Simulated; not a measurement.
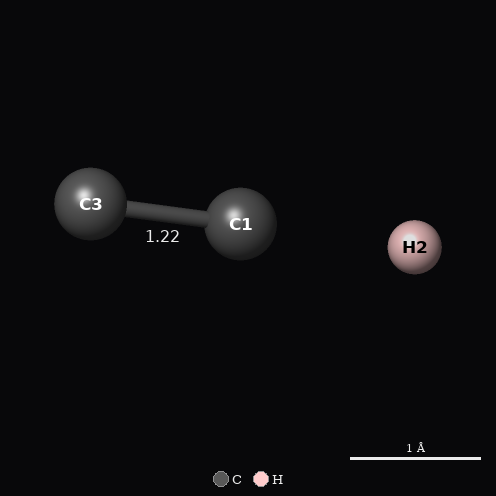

State: neutral, doublet. Geometry: a fixed input geometry, not necessarily a minimum. Basis: STO-3G. Computed at fixed atoms with the program. R, U and RO name restricted, unrestricted and restricted open-shell orbitals; core potentials come with def2 and Stuttgart sets past Kr, some runs use density fitting (about 1 meV), and each entry rests on the lowest determinant that the runs found.

```xyz
3
charge 0, multiplicity 2
C     0.0000    0.0000    0.0000
H     0.0000    0.0000   -1.4135
C     0.0000    0.0000    1.2170
```

Give total energies (hartree), correlation energies and ⟨S²⟩ of the determinant for RO-CCSD(T) (2 frozen); U-CCSD(T) (2 frozen).

```csv
method,energy (Eh),correlation (mEh),⟨S²⟩
U-CCSD(T) (2 frozen),-75.2847,-152.6,1.44
RO-CCSD(T) (2 frozen),-75.2853,-184.3,0.75
```
